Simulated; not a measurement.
Single-point calculation of AlP

System: AlP (4 atoms in the cell).
Method: DFT, PBE, all-electron LAPW, scalar-relativistic, no spin polarisation.

It belongs to a series of runs on one base structure; here: NiAs relaxed under pressure, LAPW. Figures and captions count atoms from 1; the log counts them from 0 in places.

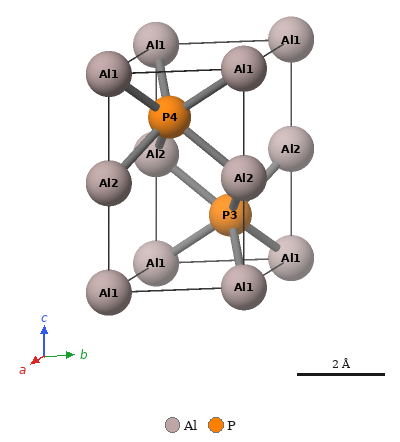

*The structure as given in the input (ball-and-stick view of the cell of the calculation, seen slightly off an axis; atoms are numbered from 1 in the order of the input).*

Near neighbours in the crystal (not all of them lie inside the picture): Al has 6 P at 2.25 Å; P has 6 Al at 2.25 Å.

## Input
```yaml
crystal:
  lattice:
    - [3.1802445381, 0.0, 0.0]
    - [-1.590122269, 2.7541725602, 0.0]
    - [0.0, 0.0, 5.2067809333]
  atoms:
    - { symbol: Al, position: [0.0, 0.0, 0.0] }
    - { symbol: Al, position: [0.0, 0.0, 0.5] }
    - { symbol: P, position: [0.3333333333, 0.6666666667, 0.25] }
    - { symbol: P, position: [0.6666666667, 0.3333333333, 0.75] }
kpoints:
  mp_grid: { grid: [12, 12, 7] }
scf:
  occupations: { method: fermi_dirac, width: 0.08 }
hamiltonian:
  xc: pbe
  pseudopotentials: { kind: all_electron, lapw: { basis_error: 0.0005 } }
output:
  forces: true
  stress: true
  eigenvalues: true
  populations: true
```

Hardware: 1 thread of Intel Xeon (Sapphire Rapids), 64 GiB of memory available, shared host.

Run as:
```bash
dft run input.yaml --threads 1 --pin off --max-ram 3584MiB --backend cpu --events-out ev --progress --plain --runs-dir out
```

## Output
```
Al: projections on atomic orbitals take those of the free atom 1s2 2s2 2p6 3s2 3p1, of charge +0.00 (hamiltonian.pseudopotentials.projection_atoms)
P: projections on atomic orbitals take those of the free atom 1s2 2s2 2p6 3s2 3p3, of charge +0.00 (hamiltonian.pseudopotentials.projection_atoms)
LAPW: plane waves up to 8.498 Å⁻¹, error target 5.0e-4 eV per atom; small_component_spin mean_spin; Al in spheres of 1.151 Å, 11 of its electrons in bands, Dirac shells []; P in spheres of 1.100 Å, 13 of its electrons in bands, Dirac shells [] (how accurate: hamiltonian.pseudopotentials.lapw.basis_error, Limitations)
Engine: dft, x86_64-unknown-linux-gnu
Pseudopotentials: kind: all_electron
Pseudopotential: Al, LAPW, valence charge 11, lapw/all_electron/scalar/gaussian/Al, Koelling and Harmon's equation, gaussian nucleus
Pseudopotential: P, LAPW, valence charge 13, lapw/all_electron/scalar/gaussian/P, Koelling and Harmon's equation, gaussian nucleus
Functional definition: PBE
  parameter kappa = 0.804
  parameter beta = 0.06672455060314922
  exchange = pbe_x(kappa = kappa, mu = beta*pi^2/3)
  correlation = pbe_c(beta = beta)
Crystal: 4 atoms, lattice volume = 45.606 Å³
Basis set: ecut = 275.1621080444551 eV, 465 PW (Γ), exchange–correlation at level 2
Bands: 29, of which v1, the nominal top of the filled ones, is band 24 counted from 1 (23 counted from 0)
Symmetry: 24 space group operations
Space group: P63/mmc (ITA 194), of the structure as read, at distance tolerance 3.6e-5 Å
k-points: 76 of 1008
Non-local potential: Al, projectors of the file, none
Non-local potential: P, projectors of the file, none
Initial density: superposition of atomic densities (chi_scale 0.1, normalization cell, long waves kept (reshape's long-wave potential 0.00 eV rms))
Initial wavefunctions: plane waves of lowest kinetic energy (no species holds an atomic orbital)
Functional: x = pbe(κ = 0.804, μ = 0.2195149727645171), c = pbe(β = 0.06672455060314922)
iter 1 solved again at ethr=2.58e-3 eV; its pass at ethr=1.00e-1 eV (dr2=1.24e0 eV) is discarded
SCF iter   1: F=—  HF=-31831.558152 eV  |F-HF|=—  |Δ(HF+E_count)|=         —  Δρ=5.07e-2  dr2=1.24e0  ethr=2.58e-3  ⟨swp⟩=2.1  Hψ=15605  notcnv=0
preconditioner: auto → Kerker (q_TF=auto, 2.752 Å⁻¹)  [metal: Δε(μ)=0.026 eV  Ē_g=10.958 eV  σ=0.080 eV  W_gap=0.08  n_scr=22 (ndim 8)  ℏωp=22.0 eV  f_vac=0.000  D(μ)=0.40/eV (n_scr^D=2)]
SCF iter   2: F=—  HF=-31831.263527 eV  |F-HF|=—  |Δ(HF+E_count)|=   2.95e-1  Δρ=3.15e-2  dr2=5.00e-1  ethr=2.58e-3  ⟨swp⟩=2.0  Hψ=6232  notcnv=0
SCF iter   3: F=—  HF=-31831.140118 eV  |F-HF|=—  |Δ(HF+E_count)|=   1.23e-1  Δρ=9.47e-3  dr2=5.21e-2  ethr=1.04e-3  ⟨swp⟩=2.1  Hψ=6237  notcnv=0
iter 4 solved again at ethr=2.03e-6 eV; its pass at ethr=1.09e-4 eV (dr2=9.74e-4 eV) is discarded
SCF iter   4: F=—  HF=-31831.134327 eV  |F-HF|=—  |Δ(HF+E_count)|=         —  Δρ=1.63e-3  dr2=9.71e-4  ethr=2.03e-6  ⟨swp⟩=2.1  Hψ=10396  notcnv=0
the basis was enlarged: its passes take 3.9 MiB over the memory plan, 1 of 1 planned eigensolver slots
SCF iter   5: F=—  HF=-31831.133952 eV  |F-HF|=—  |Δ(HF+E_count)|=   3.75e-4  Δρ=6.42e-4  dr2=1.21e-4  ethr=2.02e-6  ⟨swp⟩=2.3  Hψ=5904  notcnv=0
SCF iter   6: F=—  HF=-31831.134024 eV  |F-HF|=—  |Δ(HF+E_count)|=   7.20e-5  Δρ=1.17e-4  dr2=5.89e-6  ethr=2.53e-7  ⟨swp⟩=3.0  Hψ=6218  notcnv=0
SCF iter   7: F=—  HF=-31831.134023 eV  |F-HF|=—  |Δ(HF+E_count)|=   1.16e-6  Δρ=3.99e-5  dr2=9.22e-7  ethr=1.23e-8  ⟨swp⟩=2.9  Hψ=6088  notcnv=0
SCF iter   8: F=—  HF=-31831.134023 eV  |F-HF|=—  |Δ(HF+E_count)|=   1.71e-9  Δρ=1.64e-5  dr2=1.51e-7  ethr=1.92e-9  ⟨swp⟩=2.2  Hψ=5894  notcnv=0
SCF iter   9: F=-31831.134022 eV  HF=-31831.134023 eV  |F-HF|=8.73e-11  |Δ(HF+E_count)|=   2.38e-8  Δρ=1.93e-6  dr2=1.53e-9  ethr=3.16e-10  ⟨swp⟩=2.1  Hψ=5880  notcnv=0
SCF 1 converged in 9 iterations: F = -31831.134022 eV  dr2 = 1.53e-9
```

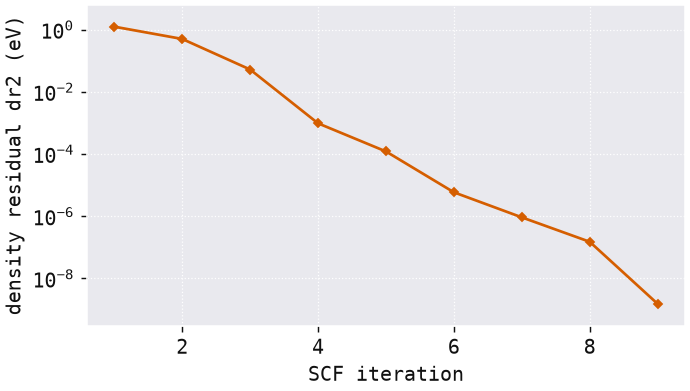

*Convergence of the self-consistent field: density residual dr2 against the SCF iteration.*

The residual falls at every step.

```
the search or the solves at the SCF's close seem to have found levels that the self-consistency loop had missed (the run counts 1). By its estimate they hold under 1e-12 electrons; where the run keeps them, the occupations were computed again with them
SCF converged after 9 iterations
Free energy (F): -31831.134022 eV
Harris-Foulkes:  -31831.134023 eV  (|F-HF|=8.73e-11)
Internal energy: -31831.124712 eV  (E = F + TS)
E sigma→0 (E₀):  -31831.129367 eV
Entropy (-TS):   -0.009310 eV (-2.328 meV/atom)
Fermi energy:    15.454746 eV
--- Per-component energies (eV) ---
  E_band       = -2636.945375
  E_kinetic    = 31987.459583
  E_xc         = -2293.799063
  E_electrostatic = -61524.785233  (all electrons and nuclei)
  E_smearing   = -0.009310  (= −TS)
  E_closure    = 0.000000  (closes the sum)
  E_atoms      = -31814.814375  (free atoms, spherical and without spin; not in F)
  Σ components = -31831.134022   (vs F -31831.134022, Δ=0.00e0)
  Basis errors (estimates in eV, not in F): energy 2.0e-4 per atom: plane waves 1.8e-4 (1.0e-4 summed), levels above the bands 7.9e-28, relativity 7.3e-9, radial functions 2.3e-5, core shells 2.2e-13; eigenvalues (radial functions only) 8.9e-7; not estimated: angular momenta, meshes, grids; target (lapw.basis_error) 5.0e-4; muffin-tin radii Al 1.151 Å, P 1.100 Å
--- Forces (eV/Å), atoms counted from 1 ---
  atom   1  Al     0.00000000    -0.00000000     0.00000000
  atom   2  Al     0.00000000    -0.00000000    -0.00000000
  atom   3  P     -0.00000000    -0.00000000     0.00000000
  atom   4  P      0.00000000     0.00000000     0.00000000
  max |Σ_I F_I| component: 9.25e-18 eV/Å
--- Stress (GPa, compression-positive) ---
       75.730797      -0.000000       0.000000
       -0.000000      75.730797       0.000000
        0.000000       0.000000      75.731203
  P = ⅓ Tr σ = 75.7309 GPa (757.309 kbar)
--- Band table (eV; the first three rows and the last of 76) ---
  k-point 0: bands = ["-152.0649", "-152.0649", "-102.5171", "-102.5169", "-102.5040", "-102.5040", "-102.5040", "-102.5040", "-87.6610", "-87.6570", "-49.1441", "-49.1195", "-49.1195", "-49.1158", "-49.1158", "-49.1042", "-1.0257", "2.9146", "5.5538", "14.6638", "14.6638", "15.3746", "15.3746", "16.1357", "18.9224", "19.6993", "21.1464", "21.1464", "21.1918"]
  k-point 1: bands = ["-152.0649", "-152.0649", "-102.5171", "-102.5169", "-102.5040", "-102.5040", "-102.5040", "-102.5040", "-87.6608", "-87.6572", "-49.1421", "-49.1193", "-49.1193", "-49.1160", "-49.1160", "-49.1062", "-0.9220", "2.3795", "6.2699", "14.7166", "14.7166", "15.1614", "15.3691", "15.3691", "19.3975", "19.7468", "20.5325", "20.5325", "20.7312"]
  k-point 2: bands = ["-152.0649", "-152.0649", "-102.5170", "-102.5170", "-102.5040", "-102.5040", "-102.5040", "-102.5040", "-87.6602", "-87.6577", "-49.1366", "-49.1188", "-49.1188", "-49.1165", "-49.1165", "-49.1118", "-0.6124", "1.4567", "7.7318", "13.3341", "14.8611", "14.8611", "15.3334", "15.3334", "19.8622", "19.8622", "19.8703", "19.8898", "20.0948"]
  k-point 75: bands = ["-152.0649", "-152.0649", "-102.5170", "-102.5170", "-102.5041", "-102.5041", "-102.5040", "-102.5040", "-87.6590", "-87.6581", "-49.1278", "-49.1219", "-49.1219", "-49.1210", "-49.1210", "-49.1191", "4.3357", "4.3357", "6.9406", "7.5653", "7.8214", "7.8214", "14.1230", "14.1230", "17.5502", "18.4230", "18.4230", "19.4272", "24.3667"]
--- Löwdin populations: 4 sites ---
  site symbol       q [e]
     0     Al     12.6142
     1     Al     12.6142
     2      P     15.2586
     3      P     15.2586
  spilling = 0.004545 (of n_electrons = 56.000000)
```

## File populations.tsv
```
# site	symbol	l	j	q
# orbitals = lowdin
# n_electrons = 56.000000
# spilling = 0.004545
# projection_atom_Al: 1s2 2s2 2p6 3s2 3p1
# projection_atom_P: 1s2 2s2 2p6 3s2 3p3
0	Al	0_1S	-	1.999693
0	Al	0_2S	-	1.973578
0	Al	0_3S	-	0.696282
0	Al	1_2P	-	5.989697
0	Al	1_3P	-	1.954925
1	Al	0_1S	-	1.999693
1	Al	0_2S	-	1.973578
1	Al	0_3S	-	0.696282
1	Al	1_2P	-	5.989697
1	Al	1_3P	-	1.954925
2	P	0_1S	-	1.999655
2	P	0_2S	-	1.975548
2	P	0_3S	-	1.283361
2	P	1_2P	-	5.995645
2	P	1_3P	-	4.004359
3	P	0_1S	-	1.999655
3	P	0_2S	-	1.975548
3	P	0_3S	-	1.283361
3	P	1_2P	-	5.995645
3	P	1_3P	-	4.004359
```

## Results in brief

```tsv
quantity	value
outcome	converged
space group (tolerance 0.01 Å)	P6₃/mmc (194)
electrons in bands (core shells apart)	48
free energy	−31831.1340 eV
Fermi energy	15.455 eV
pressure	75.73 GPa
largest force (length of the vector)	under 0.001 eV/Å
wall time	21 s
peak memory	0.51 GiB
```

The cell is under a pressure of 76 GPa at this level, so it is not at its equilibrium volume.
